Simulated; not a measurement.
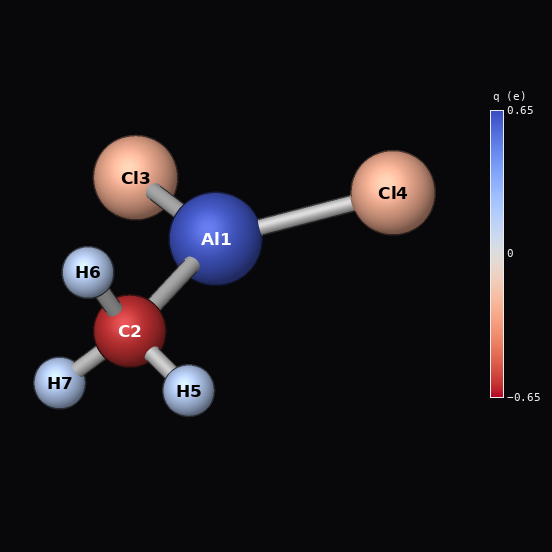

Atoms are coloured by their Mulliken charges. Computed geometry: PBE0-D4/def2-TZVP optimisation. Level of theory: RKS PBE0-D4/def2-TZVP.

**Which atom carries the highest charge (most positive or least negative)?**

Al1 (0.61 e).

**And the lowest?**

C2 (−0.59 e).

List the Mulliken charges.

```tsv
atom	value (e)
Al1	0.61
C2	−0.59
Cl3	−0.24
Cl4	−0.24
H5	0.16
H6	0.15
H7	0.16
```

Mulliken values depend strongly on the basis set and can even reverse the polarity of a bond.

Run time: a run of the PBE0-D4/def2-TZVP vibrational analysis behind this (7 atoms in its input) took 23 s on 8 threads of Intel Xeon Platinum 8488C. The host was shared with other jobs. The program was a development build.
